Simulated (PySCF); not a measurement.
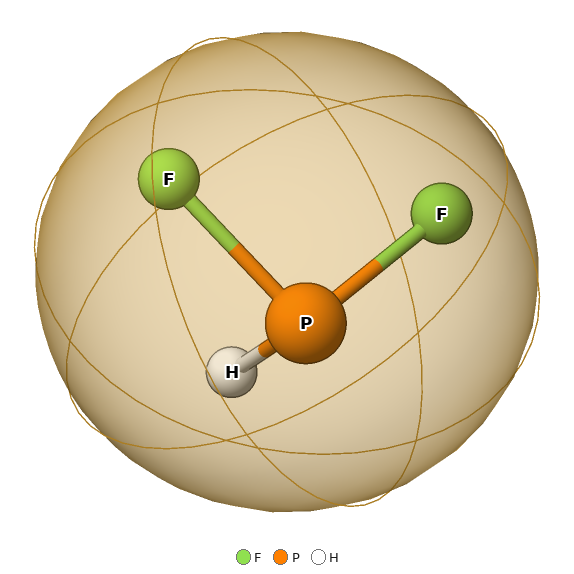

The ellipsoid shows the static dipole polarisability: its half-axes are proportional to the principal values. Geometry: a frame of a GFN2-xTB molecular-dynamics simulation, not a minimum. Level of theory: PBE0/def2-SVPD (PySCF 2.14.0).

### How large and how anisotropic is the polarisability?

Principal values 24.5, 26.2, 26.9 bohr³; mean 25.9 bohr³ (3.83 Å³); anisotropy 2.1 bohr³, so the longest axis is 1.10 times the shortest.

Cost: the TDDFT PBE0/def2-SVPD run behind this (4 atoms in its input) took 1.8 s (wall time) on one thread of Arm Neoverse V1, with a peak memory of 0.33 GiB. The host was shared, so the time is rough.
